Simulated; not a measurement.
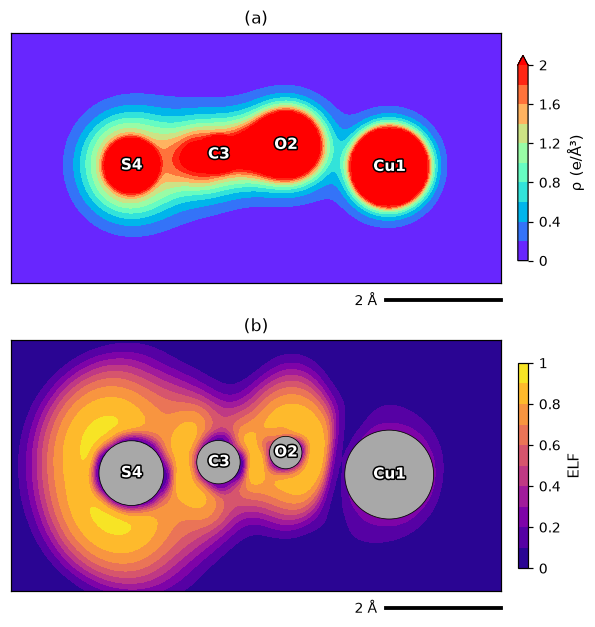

Figure. CCuOS (charge +1). (a) electron density; (b) ELF on the molecular plane. Grey discs cover the atomic cores in the ELF map.

Geometry: rigid move from PBE0-D4/def2-TZVP.

The calculation used RKS PBE0-D4/def2-TZVPPD.

Input

```
crystal:
  periodic: [false, false, false]
  atoms:
    - {symbol: Cu, position_ang: [-0.123739, -0.071287, -2.382220]}
    - {symbol: O, position_ang: [-0.257509, -0.141817, -0.552071]}
    - {symbol: C, position_ang: [0.016480, 0.009908, 0.584908]}
    - {symbol: S, position_ang: [0.349645, 0.194540, 2.060093]}
basis:
  gaussian: {orbitals: "def2-TZVPPD.json"}
total_charge: 1
hamiltonian: {xc: pbe0, dispersion: d4}
output: {orbitals: {seedname: orbitals}}
```

Launched as:

```sh
dft run in.yaml --threads 4 --pin off --events-out ev --progress --plain --max-ram 9574MiB
```

### What does the map show?

- The section cuts through Cu, O, C and S sites.
- C–O (1.18 Å): ρ at the midpoint is about 3.5 e/Å³; the ELF peaks at about 0.85 between the atoms (a multiple bond).
- C–S (1.52 Å): the density is about 1.9 e/Å³ at the midpoint; the ELF peaks at about 0.85 between the atoms; localised, covalent bonding.
- Cu–O (1.84 Å): the density is about 0.72 e/Å³ at the midpoint; the ELF peaks at about 0.85 in the valence shell of O, 0.6 Å from its nucleus, and is about 0.10 at the midpoint.
- The ELF also peaks beside S4, away from the bonds: lone-pair regions.

Run time: the PBE0-D4/def2-TZVPPD run behind this (4 atoms in its input) took 1.2 s (wall time) on 4 threads of Intel Xeon 6975P-C. The host was shared, so the time is rough. The program was a development build.
